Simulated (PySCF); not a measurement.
# C$_{3}$H$_{4}$F$_{2}$O (SMILES C[C@H](F)C(=O)F): what the fields show

```
atom    x (Å)    y (Å)    z (Å)
   C  -1.0989  -0.0340   0.3639
   C   0.0930  -0.2108  -0.5739
   F   0.2091  -1.5273  -0.9418
   C   1.3703   0.2202   0.1055
   O   2.2894  -0.4013   0.4866
   F   1.3405   1.5770   0.2748
   H  -2.0045  -0.3598  -0.1408
   H  -1.1973   1.0103   0.6457
   H  -0.9575  -0.6391   1.2564
   H  -0.0354   0.3694  -1.4990
```

Geometry: GFN2-xTB.

Theory: wB97X-D/def2-SVPD, SCF density, gas phase (PySCF).

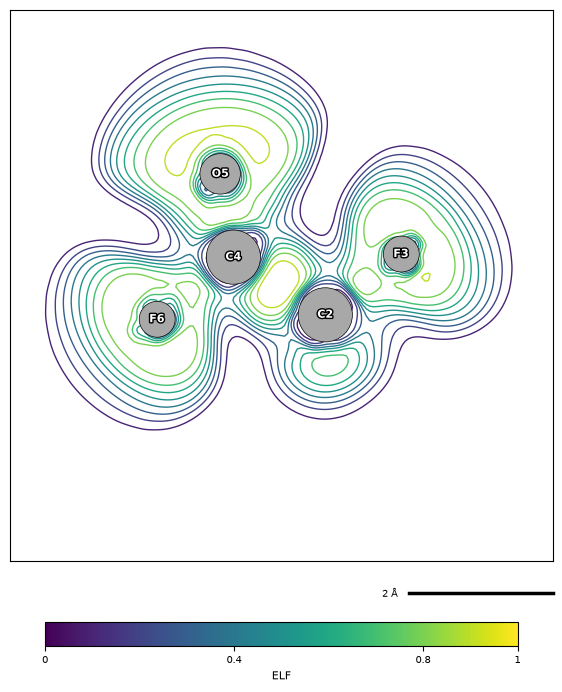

Figure 1. Electron localisation function on the plane of atoms O5, C4 and F6. Grey discs cover the atomic cores.

Q: What do the fields say about this system?

A:
- The plane passes through C, F and O nuclei.
- C–O (1.17 Å): the ELF peaks at about 0.85 between the atoms (a short, multiple covalent bond).
- C–F (1.37 Å): the ELF peaks at about 0.85 between the atoms (a shared but strongly polarised pair).
- C–C (1.51 Å): the ELF peaks at about 1 between the atoms; a shared electron pair.
- The ELF also peaks beside F6, F3 and O5, away from the bonds: lone-pair regions.

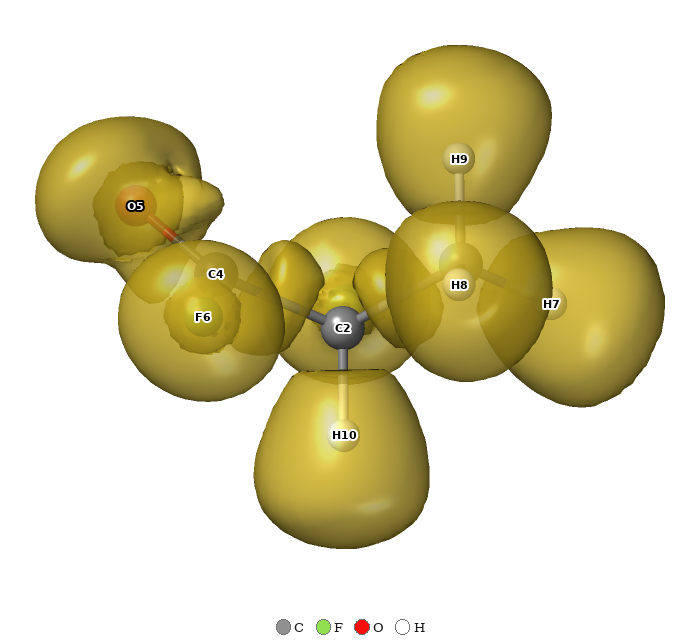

Figure 2. Isosurface of the electron localisation function at 0.75 (yellow), seen from one side. Only the valence region is drawn (cores and ρ < 0.01 e/Å³ removed).

Q: What do the ELF domains correspond to?

A: The surface consists of two regions between bonded C–C atoms (shared pairs), four regions around hydrogen nuclei, two regions on F in which the atom's valence shell and bonds are merged and one region on O in which the atom's valence shell and bonds are merged.

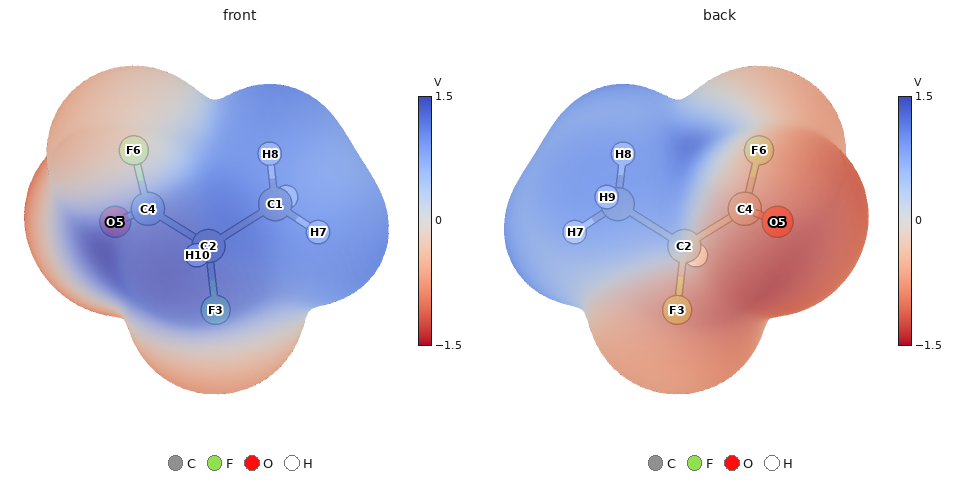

Figure 3. The electrostatic potential painted on the density surface at 0.001 e/bohr³, seen from the front and from behind; red is negative and blue positive.

Q: Describe the electrostatic potential map.

A: The most negative region (about −1.2 V, or −28 kcal/mol for a unit charge) lies over O5, the most positive (about +1.3 V, or +30 kcal/mol for a unit charge) over C4 and H10. O5 is a likely acceptor of a hydrogen bond.

Q: How polar is the molecule by this calculation?

A: Its dipole moment is 3.22 D.

The TDDFT wB97X-D/def2-SVPD run behind this (10 atoms in its input) took 58 s on one thread (processor not recorded).
